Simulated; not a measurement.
Np with charge +48.875 in the configuration [Kr] 4d8.125 (4d: 5 up, 3.125 down). The calculation used the in-house radial solver at this level: scalar-relativistic Kohn-Sham, LDA (Slater exchange, Perdew-Wang correlation), spin-polarised, spherical densities, point nucleus.

```
Z 93
configuration [Kr] 4d5 4d3.125
relativity scalar-relativistic
functional lda,pw
spin polarised
nucleus point
c 137.035999084
```

Wanted: the electron density ρ(r) on a logarithmic scale.

The density falls from 2.8×10⁶ electrons/bohr³ at the inner end (r = 0.00054 bohr) to 0.001 at r = 0.876 bohr, a common measure of the size of an atom or ion. The steps in the slope mark the shells; the radial density has its minima at 0.017, 0.074 and 0.22 bohr.

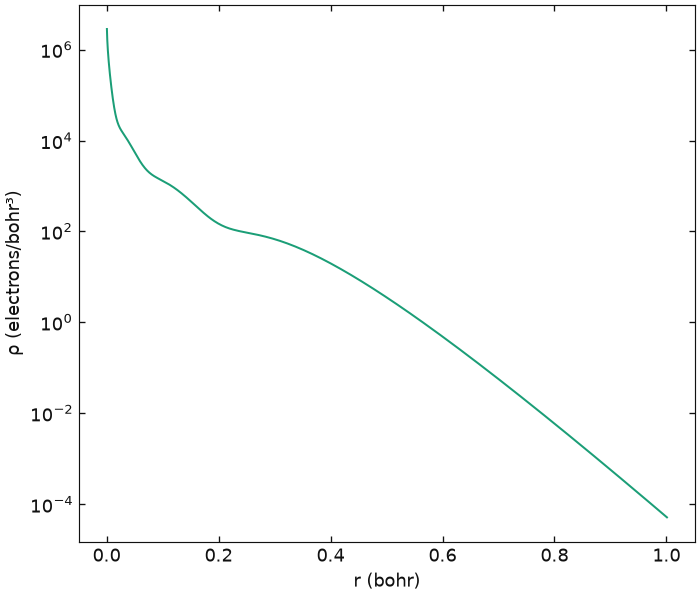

Timing: the run behind this took 0.15 s of wall time on one thread (processor not recorded).
